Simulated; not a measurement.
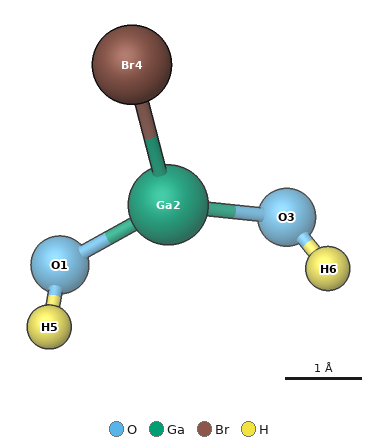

Fig. 1: The structure as given in the input (ball-and-stick view, seen at a tilt; atoms are numbered from 1 in the order of the input). Sticks mark near contacts.

GaH$_{2}$BrO$_{2}$: geometry relaxation

System: GaH$_{2}$BrO$_{2}$.
Method: RKS r2SCAN-D4/def2-SVP.

The input holds or restrains some coordinates. Figures and captions count atoms from 1; the log counts them from 0 in places.

### Log
```
The last accepted step is kept in [file] (removed where the run ends without a failure and the disk answers)
Engine: dft, aarch64-unknown-linux-gnu
Functional definition: r2SCAN
  parameter k0 = 0.174
  parameter k1 = 0.065
  parameter a1 = 4.9479
  exchange = r2scan_x(k0 = k0, k1 = k1, a1 = a1)
  correlation = r2scan_c
these checks for a lower state are left out or cut short: stability, starts, cluster_reference, orbital_swaps, neighbouring_geometries, increment
1102 factors; their error is unknown
mean field evaluation 1: about -126521.9243 eV, gradient 7.9e1 eV
mean field evaluation 2: about -126458.7859 eV, gradient 1.8e2 eV
mean field evaluation 4: about -126532.6665 eV, gradient 1.1e1 eV
mean field evaluation 8: about -126532.9058 eV, gradient 1.7e-1 eV
mean field evaluation 16: about -126532.8231 eV, gradient 1.2e-4 eV
mean field -126532.82313603 eV, -4649.9954832212 hartree, gradient 6.1e-6 eV, S^2 0.000000; 0 other end points of the search recorded, 0 dependent functions left out
the calculation of the forces begins
reference -126532.82314681 eV, -4649.9954836173 hartree; 42, 42 occupied and 60, 60 virtual orbitals, 1102 factors
relax step   1: F+E_penalty+E_count = -126532.85235490 eV  Δ(F+E_penalty+E_count) = +0.000e0 eV  max|allowed force component| = 1.997e-1 eV/Å  Δτ_max = 0.0000 Å  (16 SCF iters, accepted)
these checks for a lower state are left out or cut short: stability, starts, cluster_reference, orbital_swaps, neighbouring_geometries, increment
1102 factors; their error is unknown
mean field -126532.86073411 eV, -4649.9968649250 hartree, gradient 2.1e-6 eV, S^2 0.000000; 0 other end points of the search recorded, 0 dependent functions left out
the calculation of the forces begins
reference -126532.86074491 eV, -4649.9968653221 hartree; 42, 42 occupied and 60, 60 virtual orbitals, 1102 factors
relax step   2: F+E_penalty+E_count = -126532.88990578 eV  Δ(F+E_penalty+E_count) = -3.755e-2 eV  max|allowed force component| = 1.967e-1 eV/Å  Δτ_max = 0.1777 Å  (19 SCF iters, accepted)
these checks for a lower state are left out or cut short: stability, starts, cluster_reference, orbital_swaps, neighbouring_geometries, increment
1102 factors; their error is unknown
mean field evaluation 32: about -126532.8918 eV, gradient 2.3e-6 eV
mean field -126532.89184917 eV, -4649.9980083825 hartree, gradient 2.3e-6 eV, S^2 0.000000; 0 other end points of the search recorded, 0 dependent functions left out
the calculation of the forces begins
reference -126532.89185998 eV, -4649.9980087798 hartree; 42, 42 occupied and 60, 60 virtual orbitals, 1102 factors
relax step   3: F+E_penalty+E_count = -126532.92103661 eV  Δ(F+E_penalty+E_count) = -3.113e-2 eV  max|allowed force component| = 9.907e-2 eV/Å  Δτ_max = 0.2000 Å  (19 SCF iters, accepted)
these checks for a lower state are left out or cut short: stability, starts, cluster_reference, orbital_swaps, neighbouring_geometries, increment
1102 factors; their error is unknown
mean field -126532.91206238 eV, -4649.9987512041 hartree, gradient 2.3e-6 eV, S^2 0.000000; 0 other end points of the search recorded, 0 dependent functions left out
the calculation of the forces begins
reference -126532.91207318 eV, -4649.9987516013 hartree; 42, 42 occupied and 60, 60 virtual orbitals, 1102 factors
relax step   4: F+E_penalty+E_count = -126532.94123302 eV  Δ(F+E_penalty+E_count) = -2.020e-2 eV  max|allowed force component| = 7.103e-2 eV/Å  Δτ_max = 0.2000 Å  (19 SCF iters, accepted)
these checks for a lower state are left out or cut short: stability, starts, cluster_reference, orbital_swaps, neighbouring_geometries, increment
1102 factors; their error is unknown
mean field -126532.92151332 eV, -4649.9990985199 hartree, gradient 1.9e-6 eV, S^2 0.000000; 0 other end points of the search recorded, 0 dependent functions left out
the calculation of the forces begins
reference -126532.92152413 eV, -4649.9990989170 hartree; 42, 42 occupied and 60, 60 virtual orbitals, 1102 factors
relax step   5: F+E_penalty+E_count = -126532.95067780 eV  Δ(F+E_penalty+E_count) = -9.445e-3 eV  max|allowed force component| = 9.013e-2 eV/Å  Δτ_max = 0.1954 Å  (19 SCF iters, accepted)
these checks for a lower state are left out or cut short: stability, starts, cluster_reference, orbital_swaps, neighbouring_geometries, increment
1102 factors; their error is unknown
mean field -126532.92333928 eV, -4649.9991656226 hartree, gradient 7.0e-7 eV, S^2 0.000000; 0 other end points of the search recorded, 0 dependent functions left out
the calculation of the forces begins
reference -126532.92335007 eV, -4649.9991660193 hartree; 42, 42 occupied and 60, 60 virtual orbitals, 1102 factors
relax step   6: F+E_penalty+E_count = -126532.95252303 eV  Δ(F+E_penalty+E_count) = -1.845e-3 eV  max|allowed force component| = 3.667e-2 eV/Å  Δτ_max = 0.1002 Å  (19 SCF iters, accepted)
these checks for a lower state are left out or cut short: stability, starts, cluster_reference, orbital_swaps, neighbouring_geometries, increment
1102 factors; their error is unknown
mean field -126532.92342965 eV, -4649.9991689438 hartree, gradient 2.5e-6 eV, S^2 0.000000; 0 other end points of the search recorded, 0 dependent functions left out
the calculation of the forces begins
reference -126532.92344045 eV, -4649.9991693405 hartree; 42, 42 occupied and 60, 60 virtual orbitals, 1102 factors
relax step   7: F+E_penalty+E_count = -126532.95262240 eV  Δ(F+E_penalty+E_count) = -9.937e-5 eV  max|allowed force component| = 2.620e-3 eV/Å  Δτ_max = 0.0093 Å  (21 SCF iters, accepted)
```

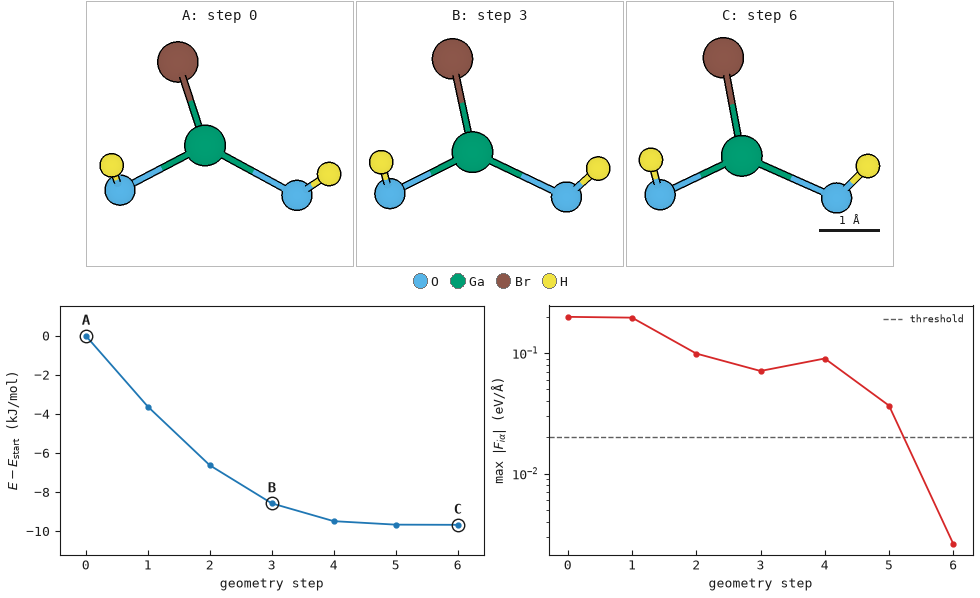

Fig. 2: Frames of the restrained relaxation (ball-and-stick view, seen at a tilt) above the curves, on which the letters mark them (the first geometry is step 0 here and step 1 in the log).

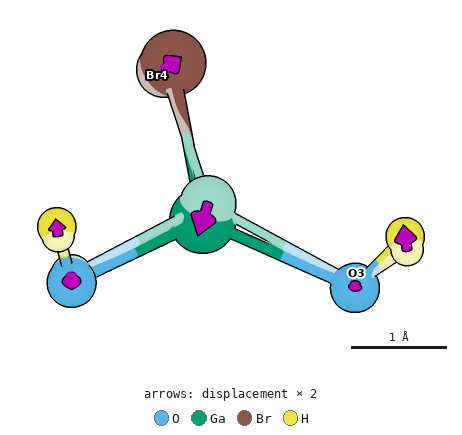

Fig. 3: Start (faint) and end (solid) with the displacements as pink arrows, magnified 2 times (ball-and-stick view, seen at a tilt). The two geometries are laid on each other by the best rigid fit. The largest move after the best rigid fit is that of Ga2, 0.21 Å. Largest moves by element: Ga 0.21 Å, H 0.15 Å, Br 0.15 Å, O 0.11 Å. Among the angles that change: O1–Ga2–Br4 114.0° → 120.4°. After 6 geometry steps the energy has fallen by 9.67 kJ/mol. Largest force component: 0.2 eV/Å at the start, 0.0026 eV/Å at the end. (Atoms are counted from 1 in the order of the input.)

```
Total energy: -126532.95263320 eV, -4650.0002421542 hartree
Atom 0 at    -0.913587     1.247137    -0.233498 Å, force     0.054153     0.069342    -0.056401 eV/Å
Atom 1 at    -0.039774    -0.296540    -0.164085 Å, force    -0.117263    -0.172620    -0.143072 eV/Å
Atom 2 at     0.853863    -0.716464     1.303666 Å, force     0.226825    -0.012708     0.139560 eV/Å
Atom 3 at    -0.169154    -1.771680    -1.894501 Å, force    -0.000581     0.002620     0.001491 eV/Å
Atom 4 at    -0.359727     1.864743    -0.729631 Å, force    -0.193405     0.265154    -0.092432 eV/Å
Atom 5 at     1.797939    -0.536522     1.192330 Å, force     0.030270    -0.151787     0.150854 eV/Å
Dipole moment:     0.476707     0.286132    -0.144017 e Å
Checks for a lower state left out: stability, starts, cluster_reference, orbital_swaps, neighbouring_geometries, increment
```

### Trajectory as extended XYZ (Å, eV, eV/Å), 7 frames, from step=1 to step=7
```
6
Properties=species:S:1:pos:R:3:forces:R:3 step=1 energy=-126532.85235
O    -0.9136    1.2471   -0.2335    0.3914   0.2753  -0.2803
Ga   -0.0398   -0.2965   -0.1641   -0.9900  -0.4715   0.2725
O     0.8539   -0.7165    1.3037    0.5639  -0.0039  -0.1327
Br   -0.9201   -1.9174   -1.4953    0.1997  -0.1008  -0.1285
H    -0.3597    1.8647   -0.7296   -0.2344   0.4065  -0.0127
H     1.7979   -0.5365    1.1923    0.0694  -0.1056   0.2817
6
Properties=species:S:1:pos:R:3:forces:R:3 step=2 energy=-126532.88991
O    -0.9136    1.2471   -0.2335    0.3195   0.1980  -0.2548
Ga   -0.0398   -0.2965   -0.1641   -0.8598  -0.5577   0.1114
O     0.8539   -0.7165    1.3037    0.5065   0.0171  -0.0729
Br   -0.7614   -1.9505   -1.5681    0.1967   0.0795  -0.0138
H    -0.3597    1.8647   -0.7296   -0.2254   0.3778  -0.0310
H     1.7979   -0.5365    1.1923    0.0625  -0.1147   0.2612
6
Properties=species:S:1:pos:R:3:forces:R:3 step=3 energy=-126532.92104
O    -0.9136    1.2471   -0.2335    0.2451   0.1585  -0.2015
Ga   -0.0398   -0.2965   -0.1641   -0.6149  -0.3882   0.1087
O     0.8539   -0.7165    1.3037    0.4366   0.0236  -0.0034
Br   -0.5853   -1.9211   -1.6583    0.0991  -0.0154  -0.0916
H    -0.3597    1.8647   -0.7296   -0.2172   0.3457  -0.0463
H     1.7979   -0.5365    1.1923    0.0513  -0.1242   0.2342
6
Properties=species:S:1:pos:R:3:forces:R:3 step=4 energy=-126532.94123
O    -0.9136    1.2471   -0.2335    0.1700   0.1164  -0.1442
Ga   -0.0398   -0.2965   -0.1641   -0.4278  -0.3513  -0.0363
O     0.8539   -0.7165    1.3037    0.3514   0.0124   0.0518
Br   -0.4201   -1.8769   -1.7621    0.0710   0.0443  -0.0076
H    -0.3597    1.8647   -0.7296   -0.2078   0.3137  -0.0653
H     1.7979   -0.5365    1.1923    0.0432  -0.1355   0.2016
6
Properties=species:S:1:pos:R:3:forces:R:3 step=5 energy=-126532.95068
O    -0.9136    1.2471   -0.2335    0.0956   0.0767  -0.0925
Ga   -0.0398   -0.2965   -0.1641   -0.2321  -0.3022  -0.1700
O     0.8539   -0.7165    1.3037    0.2692  -0.0009   0.1074
Br   -0.2549   -1.8230   -1.8514    0.0297   0.0901   0.0704
H    -0.3597    1.8647   -0.7296   -0.1980   0.2829  -0.0841
H     1.7979   -0.5365    1.1923    0.0357  -0.1467   0.1688
6
Properties=species:S:1:pos:R:3:forces:R:3 step=6 energy=-126532.95252
O    -0.9136    1.2471   -0.2335    0.0577   0.0686  -0.0593
Ga   -0.0398   -0.2965   -0.1641   -0.1289  -0.2043  -0.1718
O     0.8539   -0.7165    1.3037    0.2290  -0.0129   0.1347
Br   -0.1769   -1.7768   -1.8940    0.0046   0.0336   0.0367
H    -0.3597    1.8647   -0.7296   -0.1937   0.2667  -0.0923
H     1.7979   -0.5365    1.1923    0.0312  -0.1516   0.1520
6
Properties=species:S:1:pos:R:3:forces:R:3 step=7 energy=-126532.95262
O    -0.9136    1.2471   -0.2335    0.0542   0.0693  -0.0564
Ga   -0.0398   -0.2965   -0.1641   -0.1173  -0.1726  -0.1431
O     0.8539   -0.7165    1.3037    0.2268  -0.0127   0.1396
Br   -0.1692   -1.7717   -1.8945   -0.0006   0.0026   0.0015
H    -0.3597    1.8647   -0.7296   -0.1934   0.2652  -0.0924
H     1.7979   -0.5365    1.1923    0.0303  -0.1518   0.1509
```

This output came from the following input.

### Input
```yaml
crystal:
  periodic: [false, false, false]
  atoms:
    - { symbol: O, position_ang: [-0.913587, 1.247137, -0.233498] }
    - { symbol: Ga, position_ang: [-0.039774, -0.29654, -0.164085] }
    - { symbol: O, position_ang: [0.853863, -0.716464, 1.303666] }
    - { symbol: Br, position_ang: [-0.920068, -1.91737, -1.495283] }
    - { symbol: H, position_ang: [-0.359727, 1.864743, -0.729631] }
    - { symbol: H, position_ang: [1.797939, -0.536522, 1.19233] }
basis:
  gaussian: { orbitals: def2-SVP }
hamiltonian:
  xc: r2scan
  dispersion: d4
output:
  forces: true
relax:
  f_tol: 0.02
  max_steps: 50
  escape_saddle: false
  constraints: [{ sites: [0, 1, 2, 5] }, { sites: [4, 0, 1, 2] }]
scf:
  lower_state_search: "off"
```

Run as:
```bash
dft run input.yaml --threads 1 --pin off --max-ram 2560MiB --backend cpu --events-out ev --progress --plain --runs-dir out
```

### Key numbers

| quantity | value |
| --- | --- |
| outcome | converged under the restraints of the input |
| total energy | −126532.9526 eV |
| mean-field energy | −126532.9234 eV |
| largest force (length of the vector) at the end, held atoms and coordinates included | 0.341 eV/Å |
| hardware | 1 thread of Arm Neoverse V1, 24 GiB of memory available, shared host |
| wall time | 33 s |
| peak memory | 0.14 GiB |
